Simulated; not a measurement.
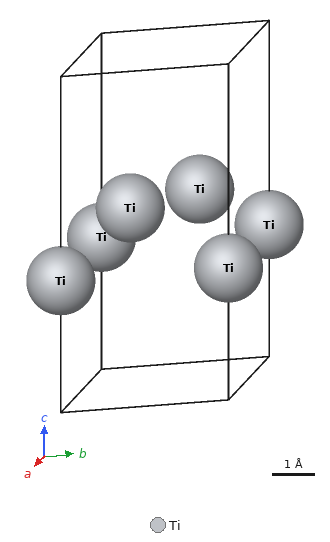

*The input geometry (spheres-only view of the cell of the calculation, with the vacuum cut short, seen slightly off an axis). An atom can appear more than once, as a periodic image.*

# Run report: Ti, geometry relaxation

The run: geometry relaxation of Ti (3 atoms in the cell). Method and program: DFT PBE, scalar-relativistic, plane waves, PAW, no spin polarisation.

The structure was made by a generator, so it may or may not be a known phase.

Output
```
Engine: dft, x86_64-unknown-linux-gnu
Pseudopotentials: kind: paw
Pseudopotential: Ti, paw, valence charge 12, recommended cutoff 420 eV (normal), Ti.paw
Functional definition: PBE
  parameter kappa = 0.804
  parameter beta = 0.06672455060314922
  exchange = pbe_x(kappa = kappa, mu = beta*pi^2/3)
  correlation = pbe_c(beta = beta)
Crystal: 3 atoms, lattice volume = 404.662 Å³
Basis set: ecut = 420 eV, 7763 PW (Γ), exchange–correlation on 60×60×360 points (8 copies of the dense FFT grid, shifted against one another)
Bands: 22, of which v1, the nominal top of the filled ones, is band 18 counted from 1 (17 counted from 0)
Symmetry: 12 space group operations
Space group: P6mm (ITA 183), of the structure as read, at distance tolerance 7.4e-5 Å
k-points: 19 of 144
Non-local potential: Ti, projectors of the file, l = 0: 3, l = 1: 2, l = 2: 3, l = 3: 1
PAW form: soft (Blöchl's): semilocal exchange-correlation on the pseudo side does not see the compensation charge
PAW one-centre angular grid: Ti, 590 points (default); XC on 64 Gauss nodes
Initial density: superposition of atomic densities (neutral atoms: chi_scale 0, normalization atom), corrected by the library's trained network
Initial wavefunctions: pseudopotential atomic-orbital guess
Functional: x = pbe(κ = 0.804, μ = 0.2195149727645171), c = pbe(β = 0.06672455060314922)
SCF iter   1: F=—  HF=-7494.087234 eV  |F-HF|=—  |Δ(HF+E_count)|=         —  Δρ=5.14e-3  dr2=2.49e-1  ethr=1.77e-3  ⟨swp⟩=9.3  Hψ=2648  notcnv=0
preconditioner: auto → LDOS  [metal: Δε(μ)=0.052 eV  Ē_g=1.937 eV  σ=0.100 eV  W_gap=0.29  n_scr=44 (ndim 8)  ℏωp=6.4 eV  f_vac=0.772  D(μ)=8.02/eV (n_scr^D=56)  β→1.0]
SCF iter   2: F=—  HF=-7494.059633 eV  |F-HF|=—  |Δ(HF+E_count)|=   2.76e-2  Δρ=5.46e-3  dr2=2.04e-1  ethr=6.93e-4  ⟨swp⟩=3.7  Hψ=986  notcnv=0
SCF iter   3: F=—  HF=-7494.069630 eV  |F-HF|=—  |Δ(HF+E_count)|=   1.00e-2  Δρ=1.31e-3  dr2=1.22e-2  ethr=5.68e-4  ⟨swp⟩=2.3  Hψ=610  notcnv=0
SCF iter   4: F=—  HF=-7494.072781 eV  |F-HF|=—  |Δ(HF+E_count)|=   3.15e-3  Δρ=5.62e-4  dr2=4.64e-3  ethr=3.40e-5  ⟨swp⟩=3.0  Hψ=654  notcnv=0
SCF iter   5: F=—  HF=-7494.073821 eV  |F-HF|=—  |Δ(HF+E_count)|=   1.04e-3  Δρ=3.61e-4  dr2=2.16e-3  ethr=1.29e-5  ⟨swp⟩=1.6  Hψ=456  notcnv=0
SCF iter   6: F=—  HF=-7494.074054 eV  |F-HF|=—  |Δ(HF+E_count)|=   2.33e-4  Δρ=1.97e-4  dr2=4.57e-4  ethr=6.01e-6  ⟨swp⟩=1.9  Hψ=528  notcnv=0
SCF iter   7: F=—  HF=-7494.074067 eV  |F-HF|=—  |Δ(HF+E_count)|=   1.28e-5  Δρ=5.52e-5  dr2=3.92e-5  ethr=1.27e-6  ⟨swp⟩=1.8  Hψ=522  notcnv=0
SCF iter   8: F=—  HF=-7494.073870 eV  |F-HF|=—  |Δ(HF+E_count)|=   1.97e-4  Δρ=1.46e-5  dr2=1.76e-6  ethr=1.09e-7  ⟨swp⟩=2.6  Hψ=596  notcnv=0
SCF iter   9: F=—  HF=-7494.073871 eV  |F-HF|=—  |Δ(HF+E_count)|=   1.34e-6  Δρ=4.40e-6  dr2=1.28e-7  ethr=4.88e-9  ⟨swp⟩=3.0  Hψ=645  notcnv=0
SCF iter  10: F=-7494.073872 eV  HF=-7494.073872 eV  |F-HF|=1.18e-8  |Δ(HF+E_count)|=   1.32e-7  Δρ=9.42e-7  dr2=8.84e-9  ethr=2.78e-10  ⟨swp⟩=18.6  Hψ=3933  notcnv=0
SCF 1 converged in 10 iterations: F = -7494.073872 eV  dr2 = 8.84e-9
  greatest PAW one-centre occupation: 0.999 electrons in one spin orbital (limit 2), on the Ti atom at site 2 (counted from 0), in its partial waves of l = 0
relax step   1: F+E_penalty+E_count = -7494.07387153 eV  Δ(F+E_penalty+E_count) = +0.000e0 eV  max|allowed force component| = 2.242e-4 eV/Å  Δτ_max = 0.0000 Å  P = +0.016 N/m  Ω = 404.662 Å³  fix = [c, alpha, beta]  reactions: c +0.000 N/m  (10 SCF iters, dr2 threshold 1.00e-7 eV, accepted)
Initial density: handed on by an earlier stage of this run
Initial wavefunctions: pseudopotential atomic-orbital guess (no wavefunctions were taken with the density)
iter 1 solved again at ethr=5.47e-5 eV; its pass at ethr=3.10e-3 eV (dr2=1.97e-2 eV) is discarded
SCF iter   1: F=—  HF=-7494.074031 eV  |F-HF|=—  |Δ(HF+E_count)|=         —  Δρ=2.72e-5  dr2=3.04e-6  ethr=5.47e-5  ⟨swp⟩=3.6  Hψ=3425  notcnv=0
eigensolver tolerance schedule: the retry pair's looser diagonalisation over-reported the residual by 6478.21 of it (diagonalisation noise at an unbounded share of the residual, at the tolerance the schedule requests for it); recorded, not acted on — ethr = c·dr2/N_el stays at c = 1.0e-1
preconditioner: auto → LDOS  [metal: Δε(μ)=0.018 eV  Ē_g=1.918 eV  σ=0.100 eV  W_gap=0.10  n_scr=44 (ndim 8)  ℏωp=6.4 eV  f_vac=0.769  D(μ)=9.35/eV (n_scr^D=70)  β→1.0]
SCF iter   2: F=—  HF=-7494.073872 eV  |F-HF|=—  |Δ(HF+E_count)|=   1.59e-4  Δρ=4.81e-5  dr2=1.19e-5  ethr=8.45e-9  ⟨swp⟩=5.6  Hψ=1398  notcnv=0
SCF iter   3: F=—  HF=-7494.073872 eV  |F-HF|=—  |Δ(HF+E_count)|=   7.21e-7  Δρ=1.71e-5  dr2=1.11e-6  ethr=8.45e-9  ⟨swp⟩=3.1  Hψ=883  notcnv=0
SCF iter   4: F=—  HF=-7494.073872 eV  |F-HF|=—  |Δ(HF+E_count)|=  5.41e-10  Δρ=1.13e-5  dr2=5.39e-7  ethr=3.10e-9  ⟨swp⟩=1.6  Hψ=467  notcnv=0
SCF iter   5: F=—  HF=-7494.073872 eV  |F-HF|=—  |Δ(HF+E_count)|=   3.54e-8  Δρ=7.35e-6  dr2=2.22e-7  ethr=1.50e-9  ⟨swp⟩=1.9  Hψ=490  notcnv=0
SCF iter   6: F=—  HF=-7494.073872 eV  |F-HF|=—  |Δ(HF+E_count)|=   1.84e-8  Δρ=5.48e-6  dr2=1.23e-7  ethr=6.16e-10  ⟨swp⟩=1.8  Hψ=513  notcnv=0
SCF iter   7: F=—  HF=-7494.073872 eV  |F-HF|=—  |Δ(HF+E_count)|=   2.28e-8  Δρ=2.22e-6  dr2=2.00e-8  ethr=3.41e-10  ⟨swp⟩=2.8  Hψ=761  notcnv=0
SCF iter   8: F=—  HF=-7494.073872 eV  |F-HF|=—  |Δ(HF+E_count)|=   3.00e-9  Δρ=5.81e-7  dr2=1.79e-9  ethr=5.55e-11  ⟨swp⟩=2.9  Hψ=845  notcnv=0
SCF iter   9: F=—  HF=-7494.073872 eV  |F-HF|=—  |Δ(HF+E_count)|=  9.37e-11  Δρ=8.09e-7  dr2=2.67e-9  ethr=4.96e-12  ⟨swp⟩=2.4  Hψ=615  notcnv=0
SCF iter  10: F=—  HF=-7494.073872 eV  |F-HF|=—  |Δ(HF+E_count)|=  6.09e-10  Δρ=6.18e-8  dr2=2.23e-11  ethr=4.96e-12  ⟨swp⟩=3.1  Hψ=856  notcnv=0
SCF iter  11: F=-7494.073872 eV  HF=-7494.073872 eV  |F-HF|=1.88e-10  |Δ(HF+E_count)|=  3.65e-10  Δρ=2.32e-8  dr2=3.07e-12  ethr=1.00e-12  ⟨swp⟩=11.8  Hψ=3068  notcnv=0
SCF 2 converged in 11 iterations: F = -7494.073872 eV  dr2 = 3.07e-12
relax step   2: F+E_penalty+E_count = -7494.07387153 eV  Δ(F+E_penalty+E_count) = -4.558e-9 eV  max|allowed force component| = 1.894e-4 eV/Å  Δτ_max = 0.0000 Å  P = +0.016 N/m  Ω = 404.662 Å³  fix = [c, alpha, beta]  reactions: c +0.000 N/m  stress off target by 1.56e-2 N/m on what of the cell is left free  SCF on the basis re-selected at this cell (its energy is not comparable with the rows above)  (11 SCF iters)
```

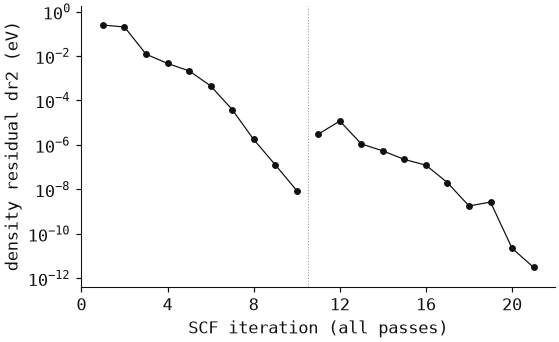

*Convergence of the self-consistent field: density residual dr2 against the SCF iteration. The dotted lines part the SCF passes of the relaxation: geometry steps, rejected trials and re-solves on a re-selected basis.*

The passes take 10 and 11 iterations.

```
basis re-selected at this cell: Δ(F+E_penalty+E_count) = -4.558e-9 eV, ΔP = +0.000 N/m vs the last step (what re-selecting the basis moved, of the pressure what is left beyond the Pulay correction that the steps carried, after the strain that the cell walked since its last selection, with what the two solves' SCF thresholds leave and, on support functions, any second-order correction that the steps lacked; it is no measure of the basis error at this ecutwfc). This SCF's stress stands 1.56e-2 N/m from its target on what of the cell is left free (relax.cell.stress_2d_tol is 2.00e-2 N/m) and its largest allowed force component is 1.89e-4 eV/Å (relax.f_tol is 1.00e-2 eV/Å): within both
SCF converged after 11 iterations
Free energy (F): -7494.073872 eV
Harris-Foulkes:  -7494.073872 eV  (|F-HF|=1.88e-10)
Internal energy: -7494.027109 eV  (E = F + TS)
E sigma→0 (E₀):  -7494.050490 eV
Entropy (-TS):   -0.046763 eV (-15.588 meV/atom)
Fermi energy:    -3.494041 eV
--- Per-component energies (eV) ---
  E_band       = -1065.221609
  E_kinetic    = 821.780935
  E_local      = -46801.568484  (includes V_loc(G=0)·N_el)
  E_nonlocal   = 32.476003
  E_hartree    = 22882.231328
  E_xc         = -289.612667
  E_vxc        = -362.045838  (∫ρ·V_xc dr)
  E_paw        = -3147.409955  (= ΣΔE_a)
  E_vpaw       = -520.327121  (= ΣTr[D̂ρ^β])
  E_aug_tail   = 0.000383  (compensation charges beyond the density's cutoff)
  E_ewald      = 19008.075347
  E_smearing   = -0.046763  (= −TS)
  E_closure    = 0.000000  (closes the sum)
  Σ components = -7494.073872   (vs F -7494.073872, Δ=0.00e0)
--- Forces (eV/Å), atoms counted from 1 ---
  atom   1  Ti     0.00000000    -0.00000000     0.00009430
  atom   2  Ti    -0.00000000     0.00000000     0.00009430
  atom   3  Ti    -0.00000000    -0.00000000    -0.00018981
  max |Σ_I F_I| component: 1.21e-6 eV/Å
--- 2D stress c σ (N/m, compression-positive) ---
        0.015591      -0.000000       0.000000
        0.000000       0.015591       0.000000
        0.000000       0.000000       0.000000
  P = ½ c Tr σ = 0.0156 N/m
--- Band table (eV; the first three rows and the last of 19) ---
  k-point 0: bands = ["-60.3038", "-59.8099", "-59.3872", "-36.7080", "-36.5293", "-36.5293", "-36.4819", "-36.4819", "-36.1453", "-35.8359", "-35.3874", "-35.3874", "-7.5895", "-5.0014", "-4.3016", "-4.3016", "-4.1005", "-4.1005", "-3.6514", "-2.6373", "-2.3475", "-2.3475"]
  k-point 1: bands = ["-60.3030", "-59.8043", "-59.3940", "-36.7091", "-36.5707", "-36.5659", "-36.4455", "-36.4336", "-36.1358", "-35.8409", "-35.4033", "-35.3817", "-7.4933", "-4.9748", "-4.2959", "-4.2785", "-4.1701", "-4.1014", "-3.6080", "-2.6068", "-2.3275", "-2.3225"]
  k-point 2: bands = ["-60.3008", "-59.7879", "-59.4136", "-36.7155", "-36.6286", "-36.5977", "-36.4008", "-36.3652", "-36.1096", "-35.8550", "-35.4477", "-35.3662", "-7.2108", "-4.9112", "-4.4396", "-4.2082", "-4.1484", "-4.1077", "-3.5002", "-2.6251", "-2.2588", "-2.2115"]
  k-point 18: bands = ["-60.2922", "-59.6077", "-59.6077", "-36.8535", "-36.5816", "-36.5816", "-36.4758", "-35.9851", "-35.9851", "-35.8863", "-35.8863", "-35.2486", "-5.5971", "-4.7060", "-4.4888", "-4.4888", "-3.3590", "-3.3590", "-3.0958", "-3.0958", "-2.4028", "-2.4028"]
--- Relaxed structure (1 steps of the walk, 1 accepted, 1 SCFs on fresh bases) ---
  F+E_penalty+E_count = -7494.07387153 eV   max|allowed force component| = 1.894e-4 eV/Å   (the final SCF, on the basis selected at the relaxed cell)
  cell:  # Å, volume = 404.6620 Å³
    - [4.19939726271095, 2.8867385323739708e-11, 0.0]
    - [-2.099698631380475, 3.6367847100760833, 0.0]
    - [0.0, 0.0, 26.4964617815]
  atoms:
    - { symbol: Ti, position: [0.33333333333333326, 0.6666666666666666, 0.30292699810000007] }
    - { symbol: Ti, position: [0.6666666666666666, 0.33333333333333326, 0.30292699810000007] }
    - { symbol: Ti, position: [0.0, 0.0, 0.2522227383000001] }
```

Trajectory as extended XYZ (Å, eV, eV/Å), 2 frames, from step=1 to step=2
```
3
Lattice="4.1994 0.0000 0.0000 -2.0997 3.6368 0.0000 0.0000 0.0000 26.4965" Properties=species:S:1:pos:R:3:forces:R:3 step=1 energy=-7494.07387
Ti    0.0000    2.4245    8.0265    0.0000   0.0000   0.0002
Ti    2.0997    1.2123    8.0265    0.0000   0.0000   0.0002
Ti    0.0000    0.0000    6.6830    0.0000   0.0000  -0.0002
3
Lattice="4.1994 0.0000 0.0000 -2.0997 3.6368 0.0000 0.0000 0.0000 26.4965" Properties=species:S:1:pos:R:3:forces:R:3 step=2 energy=-7494.07387
Ti    0.0000    2.4245    8.0265    0.0000   0.0000   0.0001
Ti    2.0997    1.2123    8.0265    0.0000   0.0000   0.0001
Ti    0.0000    0.0000    6.6830    0.0000   0.0000  -0.0002
```

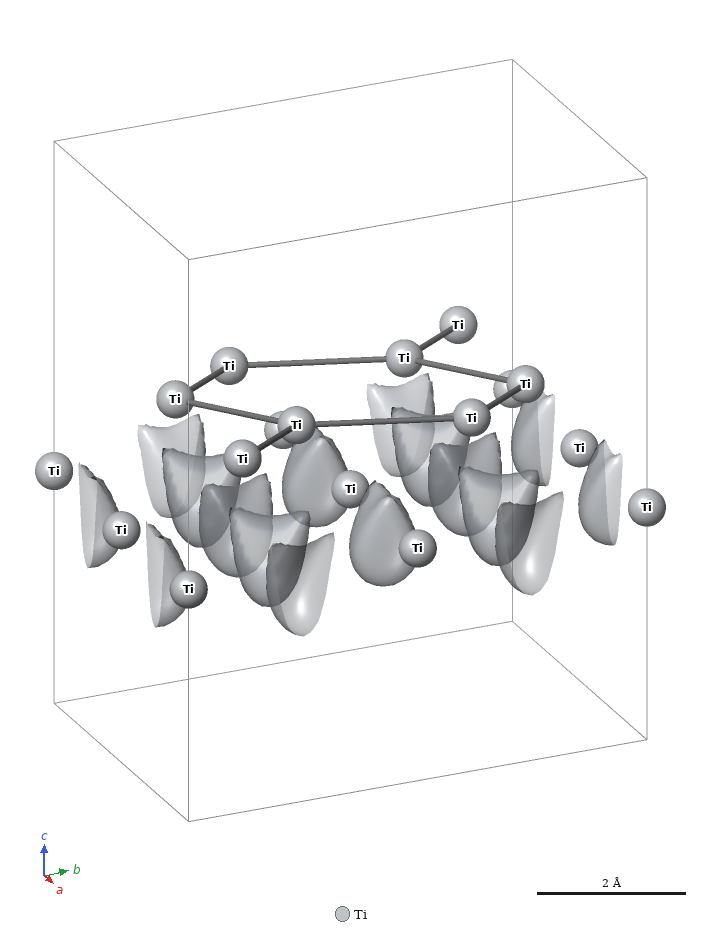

*Isosurface of the electron localisation function at 0.6 (grey), seen slightly off an axis. Core shells and regions of very low density are left out. Sticks mark near contacts.*

Profiles from the grid: Ti–Ti (2.42 Å): the ELF is about 0.10 at the midpoint; no shared electron pair. In a PAW calculation such maps are meaningful between the atoms, not at the nuclei.

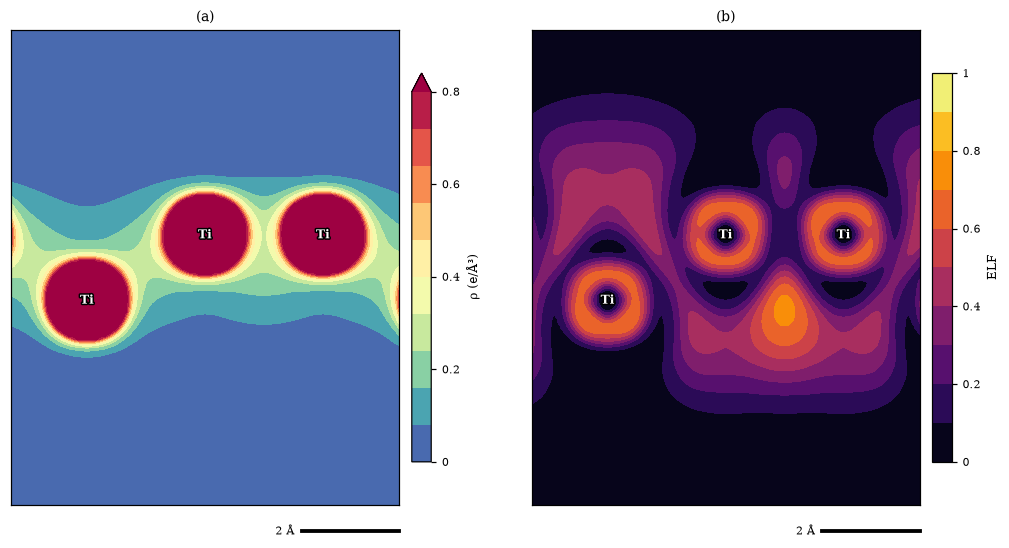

*(a) valence electron density; (b) ELF on the (110) plane of the calculation cell, a cut from vacuum to vacuum.*

Ti–Ti (2.42 Å): ρ at the midpoint is about 0.31 e/Å³; the ELF is about 0.10 at the midpoint; no localised pair between them. The density dies away to nearly zero in the vacuum. The strong features right at Ti lie inside the PAW spheres (semicore, d or f shells) and say nothing about bonding.

The run was set up as follows.

The input
```yaml
crystal:
  lattice:
    - [4.1993972627, 0.0, 0.0]
    - [-2.0996986314, 3.6367847101, 0.0]
    - [0.0, 0.0, 26.4964617815]
  atoms:
    - { symbol: Ti, position: [0.3333333333, 0.6666666667, 0.3029269981] }
    - { symbol: Ti, position: [0.6666666667, 0.3333333333, 0.3029269981] }
    - { symbol: Ti, position: [0.0, 0.0, 0.2522227383] }
  periodic: [true, true, false]
basis:
  ecutwfc: 420
kpoints:
  mp_grid: { grid: [12, 12, 1] }
hamiltonian:
  xc: pbe
scf:
  occupations: { method: gaussian, width: 0.1 }
output:
  forces: true
  stress: true
  eigenvalues: true
  write_density: true
  write_potential: true
  elf: true
  volumetric_format: npy
relax:
  adjacent_minimum: "off"
  f_tol: 0.01
  max_steps: 80
  cell: { stress_2d_tol: 0.02 }
```

Run as:
```bash
dft run input.yaml --threads 1 --pin off --max-ram 2560MiB --backend cpu --events-out ev --progress --plain --runs-dir out
```

Results in brief

- outcome: converged
- electrons treated: 36
- free energy: −7494.0739 eV
- Fermi energy: −3.494 eV
- gap on the k-point mesh: none (metallic)
- final volume: 404.66 Å³
- largest force (length of the vector) at the end: under 0.001 eV/Å
- hardware: 1 thread of Intel Xeon @ 2.50GHz (Skylake/Cascade Lake), 189 GiB of memory available, shared host
- wall time: 75 s
- peak memory: 0.58 GiB
